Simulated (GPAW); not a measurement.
## 1 ML Fe on Ta(110), 1 substrate layers: one coupling from two orders, and a test

Aim: get Heisenberg couplings of 1 ML Fe on Ta(110), 1 substrate layers from the energies of collinear orders, with pencil and paper, and test them on an order left out of the fit.

Program: GPAW 26.7.0. Level of theory: PBE; plane waves with GPAW's PAW setups, scalar-relativistic. Results are calculated unless marked as measured.

### Step 1. Starting point

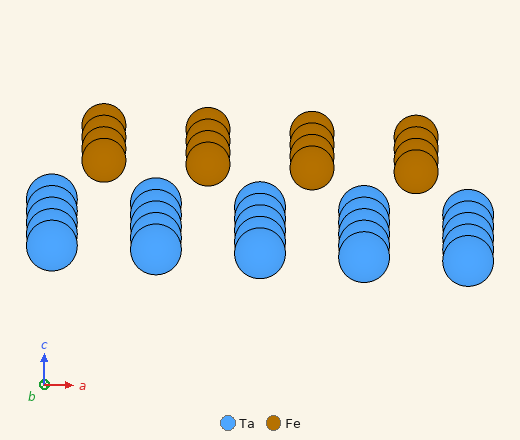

Start, viewed nearly edge on; tantalum blue, iron orange. 4×4×1 cells are drawn. Some periodic images of atoms are drawn too.

The cell holds 2 atoms: 1 Ta and 1 Fe. Its edges and angles: a = 2.860 Å, b = 2.860 Å, c = 16.124 Å, α = 90.0°, β = 90.0°, γ = 109.5°. pseudomorphic film on the substrate's lattice, hard-sphere layer spacings, unrelaxed, 14 A of vacuum. Vacuum lies along c.

### Step 2. The parallel order

All energies count from this run.

Contents of order1.py:

```python
import json
import numpy as np
from ase import Atoms
from ase.parallel import paropen, parprint
from gpaw import GPAW

atoms = Atoms(['Ta', 'Fe'],
    cell=[[1.65128, -2.335263, 0.0],
         [1.65128, 2.335263, 0.0],
         [0.0, 0.0, 16.123593]],
    scaled_positions=[[0.0, 0.0, 0.434146],
         [0.5, 0.5, 0.565854]],
    pbc=True,
    magmoms=[0.0, 2.8])
atoms.calc = GPAW(mode={'name': 'pw', 'ecut': 550},
    xc='PBE',
    kpts={'size': (10, 10, 1), 'gamma': True},
    occupations={'name': 'fermi-dirac', 'width': 0.05},
    convergence={'density': 0.0001, 'energy': 1e-05},
    maxiter=200,
    symmetry={'tolerance': 1e-4},
    txt='order1.txt')
e = atoms.get_potential_energy(force_consistent=True)
res = {'free_energy': e, 'energy_sigma0': atoms.get_potential_energy(), 'fermi_energy': atoms.calc.get_fermi_level()}
res['moments'] = atoms.get_magnetic_moments().tolist()
res['total'] = atoms.get_magnetic_moment()
parprint('site moments (muB):', np.round(res['moments'], 3))
parprint(f"total moment: {res['total']:.3f} muB")
parprint(f'free energy: {e:.6f} eV')
atoms.calc.write('order1.gpw')
with paropen('results.json', 'w') as f:
    json.dump(res, f)
```

Run with:

```
$ OMP_NUM_THREADS=1 mpirun -n 2 gpaw python order1.py > order1.log
```

The program printed:

```text
site moments (muB): [-0.132  2.658]
total moment: 2.538 muB
free energy: -16.237282 eV

--- order1.txt ---
Input parameters:
  mode=PW(ecut=550),
  convergence={'density': 0.0001, 'energy': 1e-05},
  kpts=MonkhorstPack(size=(10, 10, 1), gamma=True),
  maxiter=200,
  occupations=Occupations(name='fermi-dirac', width=0.05),
  symmetry=Symmetry(tolerance=0.0001),
  xc=XC(name='PBE')

Diagonalizing LCAO Hamiltonian
[...]
|          5 |        -4.751 |     1.000 |        -4.291 |     1.000 |
|          6 |        -3.169 |     1.000 |        -1.580 |     1.000 |
[...]
|         15 |         3.125 |     0.000 |         3.184 |     0.000 |
|         16 |         3.571 |     0.000 |         3.477 |     0.000 |
|         17 |         3.724 |     0.000 |         3.702 |     0.000 |
|         18 |         4.019 |     0.000 |         4.042 |     0.000 |

No gap
No difference between direct/indirect transitions

[key lines of the parts left out:]
Free energy:     -16.237282
Converged in 18 steps
dipole moment: (-11.874371, 0.000000, 0.052032)  # |e|*Ang
Fermi level: -0.418
```

Wall time 25 s (2 MPI ranks of Intel Xeon 6975P-C (Granite Rapids), shared host); peak memory 0.53 GiB; 49 s of CPU time.

Spin moment in the augmentation sphere by atom:

```csv
atom,spin moment in the augmentation sphere (μB)
Ta1,-0.13
Fe2,2.66
```

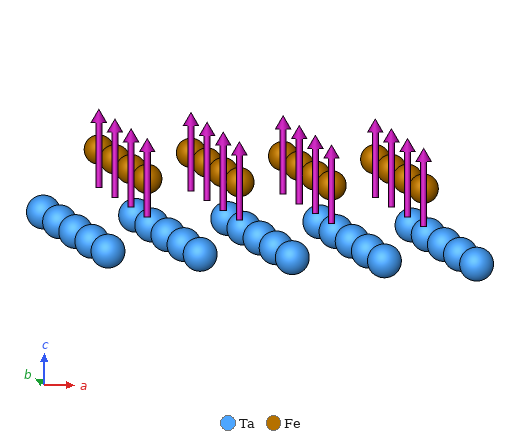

Spin moment in the augmentation sphere as arrows, the longest 2.66 μB. Up and down stand for the sign. Arrows give size and sign along the axis of quantisation, drawn up and down the page. 4×4×1 cells are drawn. Some periodic images of atoms are drawn too.

Numbers from this step:

```
magnetization : 2.538 μB
final state   : ferromagnetic
```

After 18 cycles the largest moment stands at 2.66 μB.

### Step 3. The orders used for the fit

The other orders were run with the same settings, on meshes that hold the same points. Free energies (smearing 0.05 eV, its entropy term included) are divided by the number of Fe atoms; q is in fractions of the reciprocal vectors of the first run's cell.

```csv
order,atoms,mesh,free energy (eV),eV per Fe,largest moment (μB)
F +,2,10×10×1,-16.2373,-16.2373,2.66
"AF q=(0,1/2,0) +-",4,10×5×1,-32.3492,-16.1746,2.65
```

### Step 4. Counting neighbours

With E = −Σ J e_i·e_j over ordered pairs of unit vectors, turning a neighbour from parallel to opposed costs 2J a Fe atom. So an order lies 2 Σ n J over the parallel one, n being the opposed neighbours in each shell.

| shell | distance (Å) | neighbours | opposed in AF q=(0,1/2,0) +- | opposed in AF q=(1/2,1/2,0) +- |
| --- | --- | --- | --- | --- |
| J1 | 2.86 | 4 | 2 | 4 |
| J2 | 3.30 | 2 | 2 | 0 |

Only J1 is kept.

### Step 5. Solving

```
2 × 2 × J1 = +62.70 meV    (AF q=(0,1/2,0) +-)
J1 = +15.68 meV
```

### Step 6. The test

The couplings now give the orders that were left out:

```
2 × 4 × (+15.68) = +125.44 meV    (AF q=(1/2,1/2,0) +-)
```

The runs themselves:

```csv
order,atoms,mesh,free energy (eV),eV per Fe,largest moment (μB),over the parallel order (meV),foretold (meV)
"AF q=(1/2,1/2,0) +-",4,5×10×1,-32.3294,-16.1647,2.63,+72.57,+125.44
```

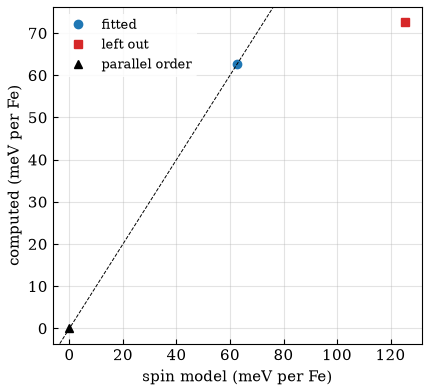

Computed energies of the orders against the model; the dashed line marks agreement.

### Step 7. One more shell

The miss asks for the next shell, which takes one more order into the fit and leaves none for a test.

```
2 × 2 × J1 + 2 × 2 × J2 = +62.70 meV    (AF q=(0,1/2,0) +-)
2 × 4 × J1 = +72.57 meV    (AF q=(1/2,1/2,0) +-)
J1 = +9.07 meV
J2 = +6.60 meV
```

### Step 8. Results

```yaml
j1_fe_fe_at_2p86_a: 15.7 meV
largest_miss_on_the_orders_left_out: 53 meV
j1_with_2_shells: 9.07 meV
j2_with_2_shells: 6.6 meV
```

What this shows: The model misses the order left out by 53 meV, 73 % of the span of the orders, so it fails: these couplings alone don't describe the crystal. With the next shell added the couplings are J1 = +9.07 and J2 = +6.60 meV, untested. The first dropped shell that the test feels is J2 at 3.30 Å. The site moments spread by 1.2 % over the orders. In a metal couplings reach far, and the mesh was not tested. The couplings are effective ones: further shells with opposed neighbours are folded into them or show in the miss. No mean-field temperature is given: it needs a model that holds, an unfrustrated order and couplings in all three dimensions.

[Logs and program files are shortened in this print: banners, set-up blocks, solver, clock and traceback lines can be left out without a mark of their own.]

[Logs are printed without paths, hosts, clocks, repeated set-up lines and the standing remarks that a program may print on its own settings, such as how far it seeks lower states.]

[Hosts, paths, dates, database ids (printed as entryN), source tags and the programs' standing remarks are cut or masked in the printed files.]

[Where a cell is said to come from a database of computed structures, the database is the Materials Project.]
